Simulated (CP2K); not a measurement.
# PM6 run of CH4FSi (SMILES C[SiH]F)

What is the vertical electron affinity of CH4FSi at PM6? 

The calculation is run with CP2K 2026.2.

3 further runs of the same task are left out: 1 that didn't finish, 2 set aside as unsound or not needed.

### Step 1. Starting point

CH4FSi: 7 atoms, total charge 0, spin state doublet. SMILES: `C[SiH]F`. The shape is that of a PBE0-D4/def2-TZVP optimisation.

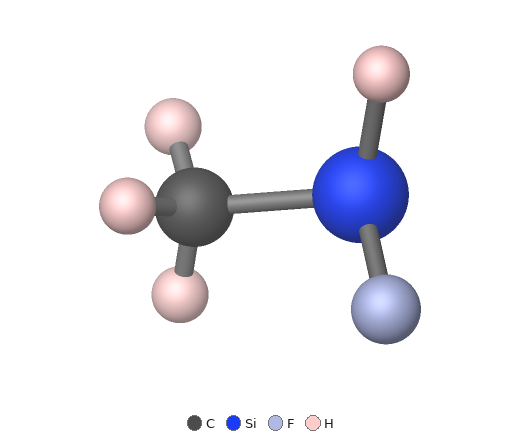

The structure, seen from a chosen angle (carbon dark grey, silicon blue, fluorine light blue, hydrogen pink).

### Step 2. A single-point energy at PM6

Input file run.inp:

```
&GLOBAL
   PROJECT_NAME run
   RUN_TYPE ENERGY
   PRINT_LEVEL MEDIUM
&END GLOBAL
&FORCE_EVAL
   METHOD QS
   &DFT
      MULTIPLICITY 2
      UKS T
      # Quickstep
      &QS
         METHOD PM6
         EPS_DEFAULT 1.0E-10
         &SE
            &COULOMB
               CUTOFF [angstrom] 50
               RC_RANGE [angstrom] 0
            &END COULOMB
            &EXCHANGE
               CUTOFF [angstrom] 50
               RC_RANGE [angstrom] 0
            &END EXCHANGE
         &END SE
      &END QS
      # isolated system
      &POISSON
         PERIODIC NONE
         POISSON_SOLVER ANALYTIC
      &END POISSON
      # self-consistent field
      &SCF
         SCF_GUESS ATOMIC
         EPS_SCF 1.0E-07
         MAX_SCF 150
         &DIAGONALIZATION
            ALGORITHM STANDARD
         &END DIAGONALIZATION
         &MIXING
            METHOD DIRECT_P_MIXING
            ALPHA 0.4
         &END MIXING
      &END SCF
      &PRINT
         &MOMENTS
            PERIODIC F
            REFERENCE COM
            MAX_MOMENT 1
         &END MOMENTS
         &MO ON
            ENERGIES T
            OCCUPATION_NUMBERS T
            NDIGITS 6
            &EACH
               QS_SCF 0
            &END EACH
            ADD_LAST NUMERIC
         &END MO
         &HIRSHFELD OFF
         &END HIRSHFELD
      &END PRINT
   &END DFT
   # structure
   &SUBSYS
      # vacuum box
      &CELL
         ABC 13.5 13.1 11.8
         PERIODIC NONE
      &END CELL
      &COORD
         C     -0.653500     0.389500    -0.298000
         Si     0.917400    -0.594100    -0.104100
         F      0.640700    -1.812800     0.909600
         H     -1.444900    -0.207800    -0.754100
         H     -0.470200     1.260900    -0.931700
         H     -1.000700     0.738300     0.679600
         H      2.011300     0.226000     0.498700
      &END COORD
      &TOPOLOGY
         &CENTER_COORDINATES
         &END CENTER_COORDINATES
      &END TOPOLOGY
   &END SUBSYS
&END FORCE_EVAL
```

The run is started by

```console
$ OMP_NUM_THREADS=1 cp2k.psmp -i run.inp > run.out 2>&1
```

The log of the run:

```text
CP2K| version string:                                       CP2K version 2026.2
 CP2K| Input file name                                                   run.inp

 GLOBAL| Basis set file name                                           BASIS_SET
 GLOBAL| Potential file name                                           POTENTIAL
 GLOBAL| Coordinate file name                                      __STD_INPUT__
 GLOBAL| Method name                                                        CP2K
 GLOBAL| Project name                                                        run
 GLOBAL| Run type                                                         ENERGY
 GLOBAL| FFT library                                                       FFTW3
 GLOBAL| Diagonalization library                                       ScaLAPACK
 GLOBAL| Global print level                                               MEDIUM
 GLOBAL| Total number of message passing processes                             1
 GLOBAL| Number of threads for this process                                    1
 GLOBAL| CPU model name            INTEL(R) XEON(R) PLATINUM 8581C CPU @ 2.10GHz

 CELL| Volume [angstrom^3]:                                          2086.830000
 CELL| Vector a [angstrom]:      13.500     0.000     0.000   |a| =    13.500000
 CELL| Vector b [angstrom]:       0.000    13.100     0.000   |b| =    13.100000
 CELL| Vector c [angstrom]:       0.000     0.000    11.800   |c| =    11.800000
 CELL| Angle (b,c), alpha [degree]:                                    90.000000
 CELL| Angle (a,c), beta  [degree]:                                    90.000000
 CELL| Angle (a,b), gamma [degree]:                                    90.000000
 CELL| Numerically orthorhombic:                                             YES
 CELL| Periodicity                                                          NONE

 GENERATE|  Preliminary Number of Bonds generated:                             0
 GENERATE|  Achieved consistency in connectivity generation.

                                   2008 - 2015

 SEMIEMPIRICAL|                             Coulomb Integral cutoff/taper values
 SEMIEMPIRICAL| Cutoff [a.u.]                                             94.486
 SEMIEMPIRICAL| Taper  [a.u.]                                             94.486
 SEMIEMPIRICAL| Range  [a.u.]                                              0.000

 SEMIEMPIRICAL|                            Exchange Integral cutoff/taper values
 SEMIEMPIRICAL| Cutoff [a.u.]                                             94.486
 SEMIEMPIRICAL| Taper  [a.u.]                                             94.486
 SEMIEMPIRICAL| Range  [a.u.]                                              0.000

 ATOMIC KIND INFORMATION

  1. Atomic kind: C                                     Number of atoms:       1

     Orbital Basis Set                                             Carbon_STO-6G

       Number of orbital shell sets:                                           2
       Number of orbital shells:                                               2
       Number of primitive Cartesian functions:                               12
       Number of Cartesian basis functions:                                    4
       Number of spherical basis functions:                                    4
       Norm type:                                                              2

     AE Potential information for                                         Carbon
       Gaussian exponent of the core charge distribution:               3.373250
       Electronic configuration (s p d ...):                       2   2   0   0

  2. Atomic kind: Si                                    Number of atoms:       1

     Orbital Basis Set                                            Silicon_STO-6G

       Number of orbital shell sets:                                           3
       Number of orbital shells:                                               3
       Number of primitive Cartesian functions:                               18
       Number of Cartesian basis functions:                                   10
       Number of spherical basis functions:                                    9
       Norm type:                                                              2

     AE Potential information for                                        Silicon
       Gaussian exponent of the core charge distribution:               1.623245
       Electronic configuration (s p d ...):                       2   2   0   0

  3. Atomic kind: F                                     Number of atoms:       1

     Orbital Basis Set                                           Fluorine_STO-6G

       Number of orbital shell sets:                                           2
       Number of orbital shells:                                               2
       Number of primitive Cartesian functions:                               12
       Number of Cartesian basis functions:                                    4
       Number of spherical basis functions:                                    4
       Norm type:                                                              2

     AE Potential information for                                       Fluorine
       Gaussian exponent of the core charge distribution:               3.858025
       Electronic configuration (s p d ...):                       2   5   0   0

  4. Atomic kind: H                                     Number of atoms:       4

     Orbital Basis Set                                           Hydrogen_STO-6G

       Number of orbital shell sets:                                           1
       Number of orbital shells:                                               1
       Number of primitive Cartesian functions:                                6
       Number of Cartesian basis functions:                                    1
       Number of spherical basis functions:                                    1
       Norm type:                                                              2

     AE Potential information for                                       Hydrogen
       Gaussian exponent of the core charge distribution:              12.500000
       Electronic configuration (s p d ...):                       1   0   0   0

 MOLECULE KIND INFORMATION

 All atoms are their own molecule, skipping detailed information

 TOTAL NUMBERS AND MAXIMUM NUMBERS

  Total number of            - Atomic kinds:                                   4
                             - Atoms:                                          7
                             - Shell sets:                                    11
                             - Shells:                                        11
                             - Primitive Cartesian functions:                 66
                             - Cartesian basis functions:                     22
                             - Spherical basis functions:                     21

  Maximum angular momentum of the orbital basis functions:                     2

 MODULE QUICKSTEP: ATOMIC COORDINATES IN ANGSTROM

   Atom Kind Element         X             Y             Z       Z(eff)     Mass
      1    1 C     6      5.813300      7.215450      5.613050   4.0000  12.0107
      2    2 Si   14      7.384200      6.231850      5.806950   4.0000  28.0855
      3    3 F     9      7.107500      5.013150      6.820650   7.0000  18.9984
      4    4 H     1      5.021900      6.618150      5.156950   1.0000   1.0079
      5    4 H     1      5.996600      8.086850      4.979350   1.0000   1.0079
      6    4 H     1      5.466100      7.564250      6.590650   1.0000   1.0079
      7    4 H     1      8.478100      7.051950      6.409750   1.0000   1.0079

 SCF PARAMETERS         Density guess:                                    ATOMIC
                        --------------------------------------------------------
                        max_scf:                                             150
                        max_scf_history:                                       0
                        max_diis:                                              4
                        --------------------------------------------------------
                        eps_scf:                                        1.00E-07
                        eps_scf_history:                                0.00E+00
                        eps_diis:                                       1.00E-01
                        eps_eigval:                                     1.00E-05
                        --------------------------------------------------------
                        level_shift [a.u.]:                             0.000000
                        --------------------------------------------------------
                        Mixing method:                           DIRECT_P_MIXING
                        --------------------------------------------------------
                        No outer SCF

 PW_GRID| Information for grid number                                          1
 PW_GRID| Cutoff [a.u.]                                                      1.0
 PW_GRID| spherical cutoff:                                                   NO
 PW_GRID|   Bounds   1             -6       5                Points:          12
 PW_GRID|   Bounds   2             -6       5                Points:          12
 PW_GRID|   Bounds   3             -6       5                Points:          12
 PW_GRID| Volume element (a.u.^3)   8.150         Volume (a.u.^3)     14082.6271
 PW_GRID| Grid span                                                    FULLSPACE

 POISSON| Solver                                                        ANALYTIC
 POISSON| Periodicity                                                       NONE

 Extrapolation method: initial_guess

 Spin 1

 Number of electrons:                                                         10
 Number of occupied orbitals:                                                 10
 Number of molecular orbitals:                                                10

 Spin 2

 Number of electrons:                                                          9
 Number of occupied orbitals:                                                  9
 Number of molecular orbitals:                                                 9

 Number of orbital functions:                                                 21
 Number of independent orbital functions:                                     21

 SCF WAVEFUNCTION OPTIMIZATION

  Step     Update method      Time    Convergence         Total energy    Change
  ------------------------------------------------------------------------------
     1 P_Mix/Diag. 0.40E+00    0.0     0.42008565       -22.5345335730 -2.25E+01
     2 P_Mix/Diag. 0.40E+00    0.0     0.24444546       -23.8530281210 -1.32E+00
     3 P_Mix/Diag. 0.40E+00    0.0     0.14615721       -24.8008149044 -9.48E-01
     4 P_Mix/Diag. 0.40E+00    0.0     0.08775777       -25.4343006836 -6.33E-01
     5 DIIS/Diag.  0.70E-02    0.0     0.06933818       -25.8415955719 -4.07E-01
     6 DIIS/Diag.  0.25E-02    0.0     0.00476389       -26.5091014125 -6.68E-01
     7 DIIS/Diag.  0.27E-02    0.0     0.05349294       -26.5088206247  2.81E-04
     8 DIIS/Diag.  0.12E-01    0.0     0.06452161       -26.4975378094  1.13E-02
     9 DIIS/Diag.  0.13E-02    0.0     0.00574168       -26.5097051912 -1.22E-02
    10 DIIS/Diag.  0.66E-03    0.0     0.00589375       -26.5098709191 -1.66E-04
    11 DIIS/Diag.  0.27E-03    0.0     0.00395870       -26.5099095017 -3.86E-05
    12 DIIS/Diag.  0.13E-03    0.0     0.00204927       -26.5099179641 -8.46E-06
    13 DIIS/Diag.  0.57E-04    0.0     0.00057511       -26.5099199499 -1.99E-06
    14 DIIS/Diag.  0.27E-04    0.0     0.00027270       -26.5099202357 -2.86E-07
    15 DIIS/Diag.  0.13E-04    0.0     0.00016257       -26.5099203027 -6.70E-08
    16 DIIS/Diag.  0.51E-05    0.0     0.00003520       -26.5099203205 -1.78E-08
    17 DIIS/Diag.  0.28E-05    0.0     0.00001676       -26.5099203219 -1.38E-09
    18 DIIS/Diag.  0.12E-05    0.0     0.00001415       -26.5099203223 -4.17E-10
    19 DIIS/Diag.  0.37E-06    0.0     0.00000372       -26.5099203224 -1.20E-10
    20 DIIS/Diag.  0.21E-06    0.0     0.00000153       -26.5099203224 -1.09E-11
    21 DIIS/Diag.  0.16E-06    0.0     0.00000042       -26.5099203225 -2.85E-12
    22 DIIS/Diag.  0.14E-06    0.0     0.00000240       -26.5099203225 -1.35E-13
    23 DIIS/Diag.  0.50E-07    0.0     0.00000167       -26.5099203225 -2.31E-12
    24 DIIS/Diag.  0.11E-06    0.0     0.00000047       -26.5099203225  9.06E-13
    25 DIIS/Diag.  0.87E-07    0.0     0.00000027       -26.5099203225 -4.30E-13
    26 DIIS/Diag.  0.74E-07    0.0     0.00000029       -26.5099203225 -2.27E-13
    27 DIIS/Diag.  0.59E-07    0.0     0.00000011       -26.5099203225 -1.99E-13
    28 DIIS/Diag.  0.63E-07    0.0     0.00000017       -26.5099203225  2.84E-14
    29 DIIS/Diag.  0.55E-07    0.0     0.00000012       -26.5099203225 -1.07E-13
    30 DIIS/Diag.  0.48E-07    0.0     0.00000009       -26.5099203225 -5.33E-14

  *** SCF run converged in    30 steps ***

  Core-core repulsion energy [eV]:                            779.22417311703873
  Core Hamiltonian energy [eV]:                             -1198.01998833158314
  Two-electron integral energy [eV]:                         -605.15160537297174
  Electronic energy [eV]:                                   -1500.59579101806912

  Total energy [eV]:                                         -721.37161790103039

  Atomic reference energy [eV]:                               718.74256295691862
  Heat of formation [kcal/mol]:                               -60.62745209488184

 MO| ALPHA EIGENVALUES AND OCCUPATION NUMBERS
 MO|
 MO|  Index      Eigenvalue [a.u.]        Eigenvalue [eV]             Occupation
 MO|      1              -1.463927             -39.835483               1.000000
 MO|      2              -0.921733             -25.081633               1.000000
 MO|      3              -0.625553             -17.022174               1.000000
 MO|      4              -0.559995             -15.238241               1.000000
 MO|      5              -0.556562             -15.144834               1.000000
 MO|      6              -0.518224             -14.101582               1.000000
 MO|      7              -0.512352             -13.941810               1.000000
 MO|      8              -0.498483             -13.564423               1.000000
 MO|      9              -0.411272             -11.191285               1.000000
 MO|     10              -0.262544              -7.144191               1.000000
 MO| Sum:                                                              10.000000
 MO| E(Fermi):           -0.262544 a.u.         -7.144191 eV

 MO| BETA EIGENVALUES AND OCCUPATION NUMBERS
 MO|
 MO|  Index      Eigenvalue [a.u.]        Eigenvalue [eV]             Occupation
 MO|      1              -1.461342             -39.765131               1.000000
 MO|      2              -0.919615             -25.024002               1.000000
 MO|      3              -0.617018             -16.789908               1.000000
 MO|      4              -0.560414             -15.249646               1.000000
 MO|      5              -0.556522             -15.143721               1.000000
 MO|      6              -0.515692             -14.032681               1.000000
 MO|      7              -0.510627             -13.894857               1.000000
 MO|      8              -0.489459             -13.318861               1.000000
 MO|      9              -0.397040             -10.803996               1.000000
 MO| Sum:                                                               9.000000
 MO| E(Fermi):           -0.397040 a.u.        -10.803996 eV

 POPULATION ANALYSIS

 # Atom  Element  Kind  Atomic population (alpha,beta)   Net charge  Spin moment
      1     C        1           2.412449     2.338765    -0.751214     0.073683
      2     Si       2           2.170451     1.340448     0.489101     0.830003
      3     F        3           3.687008     3.661778    -0.348786     0.025230
      4     H        4           0.400450     0.402906     0.196644    -0.002456
      5     H        4           0.402785     0.404585     0.192631    -0.001800
      6     H        4           0.402773     0.400490     0.196738     0.002283
      7     H        4           0.524086     0.451028     0.024886     0.073058
 # Total charge and spin        10.000000     9.000000     0.000000

 SE_DIPOLE| Dipole type                                             non-periodic
 SE_DIPOLE| Moment [a.u.]           0.11972979      -0.75563724       0.38618824
 SE_DIPOLE| Moment [Debye]          0.30432275      -1.92063810       0.98159250
 SE_DIPOLE| Derivative [a.u.]       0.00000000       0.00000000       0.00000000

 ENERGY| Total FORCE_EVAL ( QS ) energy [hartree]            -26.509920322454438

 MEMORY| Estimated peak process memory [MiB]                                 188

 -------------------------------------------------------------------------------
 ----                             MULTIGRID INFO                            ----
 -------------------------------------------------------------------------------
 total grid count     :          2352              cutoff [a.u.]            1.00

 -------------------------------------------------------------------------------
 -                                                                             -
 -                                T I M I N G                                  -
 -                                                                             -
 -------------------------------------------------------------------------------
 SUBROUTINE                       CALLS  ASD         SELF TIME        TOTAL TIME
                                MAXIMUM       AVERAGE  MAXIMUM  AVERAGE  MAXIMUM
 CP2K                                 1  1.0    0.004    0.004    0.077    0.077
 qs_energies                          1  2.0    0.000    0.000    0.068    0.068
 scf_env_do_scf                       1  3.0    0.000    0.000    0.066    0.066
 scf_env_do_scf_inner_loop           30  4.0    0.001    0.001    0.066    0.066
 qs_scf_new_mos                      30  5.0    0.000    0.000    0.047    0.047
 calculate_dm_sparse                 60  6.0    0.000    0.000    0.025    0.025
 cp_dbcsr_plus_fm_fm_t               60  7.0    0.000    0.000    0.025    0.025
 dbcsr_multiply_generic              60  8.0    0.001    0.001    0.020    0.020
 qs_ks_update_qs_env                 30  5.0    0.000    0.000    0.015    0.015
 rebuild_ks_matrix                   30  6.0    0.000    0.000    0.015    0.015
 build_se_fock_matrix                30  7.0    0.000    0.000    0.015    0.015
 build_fock_matrix_coulomb           30  8.0    0.002    0.002    0.011    0.011
 make_m2s                           120  9.0    0.001    0.001    0.009    0.009
 eigensolver_simple                  60  6.0    0.001    0.001    0.009    0.009
 copy_dbcsr_to_fm                    60  6.0    0.000    0.000    0.008    0.008
 -------------------------------------------------------------------------------

 -------------------------------------------------------------------------------
```

Wall time 0.91 s (1 thread of INTEL XEON PLATINUM 8581C at 2.10GHz (Emerald Rapids), shared host); peak memory 0.23 GiB.

[end of part 1 of 2]
